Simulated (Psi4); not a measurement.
Single-point calculation, with input and output: CH₃NSi

- system: CH₃NSi (Si(CN)H3), SMILES [H][Si]([H])([H])C#N
- method: CC2/cc-pV(D+d)Z, RHF (Psi4 1.11)

The geometry comes from this level: GFN2-xTB.

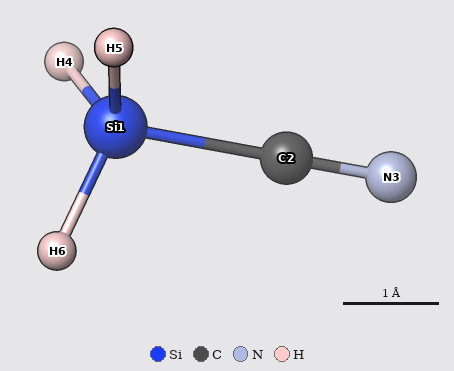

Fig. 1: The input geometry (ball-and-stick view, seen at a tilt; atoms are numbered from 1 in the order of the input). Bond lengths as drawn: C–N 1.15 Å, C–Si 1.87 Å and H–Si 1.46 Å.

### Input file (run.py)
```python
import psi4

psi4.set_memory('1600 MB')
psi4.set_num_threads(1)
psi4.core.set_output_file('output.dat', False)

mol = psi4.geometry("""
Si    -0.005910     0.005310    -0.607820
C      0.007280    -0.009780     1.257730
N      0.023780    -0.021100     2.402800
H      1.395010     0.016460    -1.024950
H     -0.715770     1.218710    -1.003950
H     -0.704390    -1.209600    -1.023800
""")

psi4.set_options({
    'basis': 'cc-pV(D+d)Z',
    'scf_type': 'df',
    'freeze_core': True,
})

E, wfn = psi4.energy("cc2", return_wfn=True)
print('E =', round(E, 9))
```

Run on 1 thread of INTEL XEON PLATINUM @ 2.10GHz (Emerald Rapids), 24 GiB of memory available, shared host.

Launch command:
```bash
python run.py
```

### The program's output
```
=> Loading Basis Set <=

    Name: CC-PV(D+D)Z
    Role: ORBITAL
    Keyword: BASIS

         ---------------------------------------------------------
                                   SCF
                              RHF Reference
                        1 Threads,   1525 MiB Core
         ---------------------------------------------------------

  ==> Geometry <==

    Molecular point group: c1
    Full point group: C1

    Geometry (in Angstrom), charge = 0, multiplicity = 1:

       Center              X                  Y                   Z               Mass
    ------------   -----------------  -----------------  -----------------  -----------------
         SI          -0.009938923884     0.009493907961    -1.110558174051    27.976926534650
         C            0.003251076116    -0.005596092039     0.754991825949    12.000000000000
         N            0.019751076116    -0.016916092039     1.900061825949    14.003074004430
         H            1.390981076116     0.020643907961    -1.527688174051     1.007825032230
         H           -0.719798923884     1.222893907961    -1.506688174051     1.007825032230
         H           -0.708418923884    -1.205416092039    -1.526538174051     1.007825032230

  Running in c1 symmetry.

  Rotational constants: A =      2.83348  B =      0.16547  C =      0.16546 [cm^-1]
  Rotational constants: A =  84945.46205  B =   4960.80016  C =   4960.40481 [MHz]
  Nuclear repulsion =   82.887837989854177

  Charge       = 0
  Multiplicity = 1
  Electrons    = 30
  Nalpha       = 15
  Nbeta        = 15

  ==> Algorithm <==

  SCF Algorithm Type is DF.
  DIIS enabled.
  MOM disabled.
  Fractional occupation disabled.
  Guess Type is SAD.
  Energy threshold   = 1.00e-08
  Density threshold  = 1.00e-08
  Integral threshold = 1.00e-12

  ==> Primary Basis <==

  Basis Set: CC-PV(D+D)Z
    Blend: CC-PV(D+D)Z
    Number of shells: 30
    Number of basis functions: 66
    Number of Cartesian functions: 70
    Spherical Harmonics?: true
    Max angular momentum: 2

   => Loading Basis Set <=

    Name: (CC-PV(D+D)Z AUX)
    Role: JKFIT
    Keyword: DF_BASIS_SCF

  ==> Integral Setup <==

  DFHelper Memory: AOs need 0.012 GiB; user supplied 1.118 GiB.
  SCF_SUBTYPE=INCORE selected. In-core MEM_DF algorithm will be used.
  Using in-core AOs.

  ==> MemDFJK: Density-Fitted J/K Matrices <==

    J tasked:                   Yes
    K tasked:                   Yes
    wK tasked:                   No
    Memory [MiB]:              1144
    Algorithm:                 Core
    Schwarz Cutoff:           1E-12
    Mask sparsity (%):       0.0000
    Fitting Condition:        1E-10

   => Auxiliary Basis Set <=

  Basis Set: (CC-PV(D+D)Z AUX)
    Blend: CC-PVDZ-JKFIT
    Number of shells: 111
    Number of basis functions: 321
    Number of Cartesian functions: 367
    Spherical Harmonics?: true
    Max angular momentum: 3

  Minimum eigenvalue in the overlap matrix is 6.5922516857E-03.
  Reciprocal condition number of the overlap matrix is 1.6317834771E-03.
    Using symmetric orthogonalization.

  ==> Pre-Iterations <==

  SCF Guess: Superposition of Atomic Densities via on-the-fly atomic UHF (no occupation information).

   -------------------------
    Irrep   Nso     Nmo
   -------------------------
     A         66      66
   -------------------------
    Total      66      66
   -------------------------

  ==> Iterations <==

                           Total Energy        Delta E     RMS |[F,P]|

   @DF-RHF iter SAD:  -381.94585284839275   -3.81946e+02   0.00000e+00
   @DF-RHF iter   1:  -382.93106912523774   -9.85216e-01   4.70887e-03 ADIIS/DIIS
   @DF-RHF iter   2:  -382.97097891390615   -3.99098e-02   4.02517e-03 ADIIS/DIIS
   @DF-RHF iter   3:  -383.00140874074680   -3.04298e-02   5.64489e-04 ADIIS/DIIS
   @DF-RHF iter   4:  -383.00316875593467   -1.76002e-03   1.81682e-04 ADIIS/DIIS
   @DF-RHF iter   5:  -383.00330612539193   -1.37369e-04   3.26649e-05 DIIS
   @DF-RHF iter   6:  -383.00331175721806   -5.63183e-06   8.18561e-06 DIIS
   @DF-RHF iter   7:  -383.00331199040761   -2.33190e-07   2.19990e-06 DIIS
   @DF-RHF iter   8:  -383.00331200852747   -1.81199e-08   2.84804e-07 DIIS
   @DF-RHF iter   9:  -383.00331200891878   -3.91310e-10   3.70218e-08 DIIS
   @DF-RHF iter  10:  -383.00331200892509   -6.30962e-12   7.47446e-09 DIIS
  Energy and wave function converged.

  ==> Post-Iterations <==

    Orbital Energies [Eh]
    ---------------------

    Doubly Occupied:

       1A    -68.825995     2A    -15.587450     3A    -11.259367
       4A     -6.174905     5A     -4.281763     6A     -4.280667
       7A     -4.280657     8A     -1.226178     9A     -0.812821
      10A     -0.631177    11A     -0.545061    12A     -0.538016
      13A     -0.537926    14A     -0.471252    15A     -0.471215

    Virtual:

      16A      0.125608    17A      0.125664    18A      0.128809
      19A      0.212310    20A      0.237625    21A      0.237729
      22A      0.313911    23A      0.384352    24A      0.384372
      25A      0.487815    26A      0.562532    27A      0.562721
      28A      0.576759    29A      0.576839    30A      0.611799
      31A      0.693233    32A      0.770148    33A      0.770259
      34A      0.874204    35A      0.932623    36A      1.068944
      37A      1.069627    38A      1.096928    39A      1.097361
      40A      1.148636    41A      1.358251    42A      1.358546
      43A      1.400664    44A      1.445563    45A      1.506674
      46A      1.506802    47A      1.666180    48A      1.763911
      49A      1.764297    50A      1.826646    51A      1.916785
      52A      1.917518    53A      2.108984    54A      2.178413
      55A      2.178448    56A      2.281690    57A      2.282394
      58A      2.782483    59A      2.782787    60A      2.816754
      61A      3.218892    62A      3.391635    63A      3.392060
      64A      3.418809    65A      3.419238    66A      3.440764

    Final Occupation by Irrep:
              A
    DOCC [    15 ]
    NA   [    15 ]
    NB   [    15 ]

  @DF-RHF Final Energy:  -383.00331200892509

   => Energetics <=

    Nuclear Repulsion Energy =             82.8878379898541766
    One-Electron Energy =                -691.9333994754664445
    Two-Electron Energy =                 226.0422494766872319
    Total Energy =                       -383.0033120089250929

Computation Completed

Properties will be evaluated at   0.000000,   0.000000,   0.000000 [a0]

Properties computed using the SCF density matrix

 Multipole Moments:

 ------------------------------------------------------------------------------------
     Multipole            Electronic (a.u.)      Nuclear  (a.u.)        Total (a.u.)
 ------------------------------------------------------------------------------------

 L = 1.  Multiply by 2.5417464519 to convert [e a0] to [Debye]
 Dipole X            :          0.0197030           -0.0351824           -0.0154794
 Dipole Y            :         -0.0228707            0.0359941            0.0131233
 Dipole Z            :          2.8298246           -4.3054485           -1.4756239
 Magnitude           :                                                    1.4757634

 ------------------------------------------------------------------------------------

	total time  =          0 seconds =       0.00 minutes
 MINTS: Wrapper to libmints.

   Calculation information:
      Number of threads:                 1
      Number of atoms:                   6
      Number of AO shells:              30
      Number of SO shells:              30
      Number of primitives:            110
      Number of atomic orbitals:        70
      Number of basis functions:        66

      Number of irreps:                  1
      Integral cutoff                 1.00e-12
      Number of functions per irrep: [  66 ]

 OEINTS: Overlap, kinetic, potential, dipole, and quadrupole integrals
         stored in file 35.

      Computing two-electron integrals...done
      Computed 2330651 non-zero two-electron integrals.
        Stored in file 33.

	Wfn Parameters:
	--------------------
	Wavefunction         = CC2
	Number of irreps     = 1
	Number of MOs        = 66
	Number of active MOs = 59
	AO-Basis             = NONE
	Semicanonical        = false
	Reference            = RHF
	Print Level          = 1

	IRREP	# MOs	# FZDC	# DOCC	# SOCC	# VIRT	# FZVR
	-----	-----	------	------	------	------	------
	 A	   66	    7	    8	    0	    51	    0
	Transforming integrals...
	IWL integrals will be deleted.
	(OO|OO)...
	Presorting SO-basis two-electron integrals.
	Sorting File: SO Ints (nn|nn) nbuckets = 1
	Constructing frozen core operators
	Starting first half-transformation.
	Sorting half-transformed integrals.
	First half integral transformation complete.
	Starting second half-transformation.
	Two-electron integral transformation complete.
	(OO|OV)...
	Starting second half-transformation.
	Two-electron integral transformation complete.
	(OO|VV)...
	Starting second half-transformation.
	Two-electron integral transformation complete.
	(OV|OO)...
	Starting first half-transformation.
	Sorting half-transformed integrals.
	First half integral transformation complete.
	Starting second half-transformation.
	Two-electron integral transformation complete.
	(OV|OV)...
	Starting second half-transformation.
	Two-electron integral transformation complete.
	(OV|VV)...
	Starting second half-transformation.
	Two-electron integral transformation complete.
	(VV|OO)...
	Starting first half-transformation.
	Sorting half-transformed integrals.
	First half integral transformation complete.
	Starting second half-transformation.
	Two-electron integral transformation complete.
	(VV|OV)...
	Starting second half-transformation.
	Two-electron integral transformation complete.
	(VV|VV)...
	Starting second half-transformation.
	Two-electron integral transformation complete.
	Frozen core energy     =   -418.33470685441137

	Size of irrep 0 of <ab|cd> integrals:      6.765 (MW) /     54.122 (MB)
	Total:                                     6.765 (MW) /     54.122 (MB)

	Size of irrep 0 of <ia|bc> integrals:      1.061 (MW) /      8.490 (MB)
	Total:                                     1.061 (MW) /      8.490 (MB)

	Size of irrep 0 of tijab amplitudes:       0.166 (MW) /      1.332 (MB)
	Total:                                     0.166 (MW) /      1.332 (MB)

	Nuclear Rep. energy          =     82.88783798985415
	SCF energy                   =   -383.00331200892509
	One-electron energy          =    -84.64569663417400
	Two-electron energy          =     37.08895263559807
	Reference energy             =   -383.00361286313313

	total time  =          1 seconds =       0.02 minutes
            **************************
            *                        *
            *        CCENERGY        *
            *                        *
            **************************

    Nuclear Rep. energy (wfn)     =   82.887837989854148
    SCF energy          (wfn)     = -383.003312008925093
    Reference energy    (file100) = -383.003612863133128

    Input parameters:
    -----------------
    Wave function   =     CC2
    Reference wfn   =     RHF
    Brueckner       =     No
    Memory (Mbytes) =     1600.0
    Maxiter         =     50
    R_Convergence   =     1.0e-07
    E_Convergence   =     1.0e-06
    Restart         =     Yes
    DIIS            =     Yes
    AO Basis        =     NONE
    ABCD            =     NEW
    Cache Level     =     2
    Cache Type      =     LOW
    Print Level     =     1
    Num. of threads =     1
    # Amps to Print =     10
    Print MP2 Amps? =     No
    Analyze T2 Amps =     No
    Print Pair Ener =     No
    Local CC        =     No
    SCS-MP2         =     False
    SCSN-MP2        =     False
    SCS-CCSD        =     False

MP2 correlation energy -0.3773668887230608
                Solving CC Amplitude Equations
                ------------------------------
  Iter             Energy              RMS        T1Diag      D1Diag    New D1Diag    D2Diag
  ----     ---------------------    ---------   ----------  ----------  ----------   --------
     0        -0.377366888723061    0.000e+00    0.000000    0.000000    0.000000    0.160470
     1        -0.377249612557159    3.997e-02    0.009993    0.023478    0.023478    0.160470
     2        -0.382086594881960    1.271e-02    0.011884    0.026999    0.026999    0.164747
     3        -0.383101666524763    5.380e-03    0.013517    0.029901    0.029901    0.165597
     4        -0.383069987366923    1.306e-03    0.013666    0.029933    0.029933    0.165537
     5        -0.383070372800068    7.030e-04    0.013760    0.029888    0.029888    0.165516
     6        -0.383075694039519    1.600e-04    0.013770    0.029877    0.029877    0.165518
     7        -0.383076314619494    5.916e-05    0.013772    0.029870    0.029870    0.165518
     8        -0.383076538888270    1.254e-05    0.013772    0.029870    0.029870    0.165518
     9        -0.383076665832434    4.234e-06    0.013772    0.029870    0.029870    0.165518
    10        -0.383076614789981    9.288e-07    0.013772    0.029870    0.029870    0.165518
    11        -0.383076628359528    2.974e-07    0.013772    0.029870    0.029870    0.165518
    12        -0.383076623666648    8.281e-08    0.013772    0.029870    0.029870    0.165518

    Iterations converged.

    Largest TIA Amplitudes:
              3   2        -0.0181527471
              7  16        -0.0174938141
              6  17         0.0174901100
              4   1        -0.0122529699
              5   0         0.0122491525
              3   3         0.0108602139
              2  15        -0.0085754055
              3  15         0.0083431595
              6  30        -0.0083003966
              7  29        -0.0082901171

    Largest TIjAb Amplitudes:
      6   6   0   0        -0.0373440512
      7   7   1   1        -0.0373297462
      6   7   0   1        -0.0276697622
      7   6   1   0        -0.0276697622
      6   6   0   5        -0.0240823965
      6   6   5   0        -0.0240823965
      7   7   1   4        -0.0240656846
      7   7   4   1        -0.0240656846
      7   7   4   4        -0.0233657065
      6   6   5   5        -0.0233388779

    SCF energy       (wfn)                    = -383.003312008925093
    Reference energy (file100)                = -383.003612863133128

    Opposite-spin MP2 correlation energy      =   -0.290520048974795
    Same-spin MP2 correlation energy          =   -0.086846839748266
    Singles MP2 correlation energy            =   -0.000000000000000
    MP2 correlation energy                    =   -0.377366888723061
      * MP2 total energy                      = -383.380979751856216
    CC2 correlation energy                    =   -0.383076623666648
      * CC2 total energy                      = -383.386689486799753
```

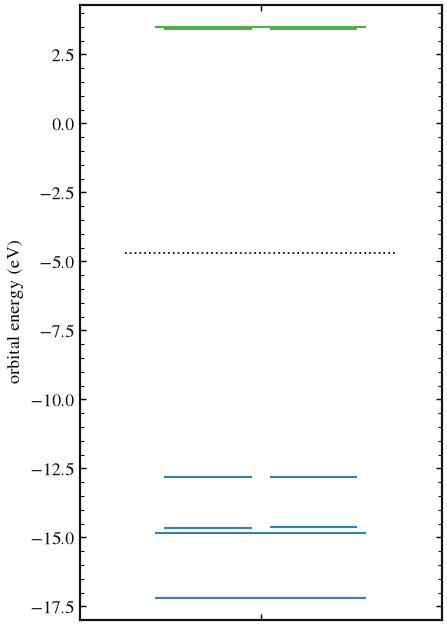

Fig. 2: Orbital energies near the frontier (SCF reference); the dotted line parts filled from empty levels, and levels within 0.02 eV of each other stand side by side. Highest filled −12.82 eV, lowest empty 3.42 eV, 16.24 eV apart.

### Results in brief

| quantity | value |
| --- | --- |
| outcome | converged |
| total energy | −383.386689 hartree |
| SCF energy | −383.003312 hartree |
| MP2 energy | −383.380980 hartree |
| correlation energy | −0.383077 hartree |
| basis functions | 66 |
| T1 diagnostic | 0.014 |
| HOMO of the SCF reference | −12.82 eV |
| LUMO of the SCF reference | 3.42 eV |
| wall time | 5.7 s |
| peak memory | 0.37 GiB |
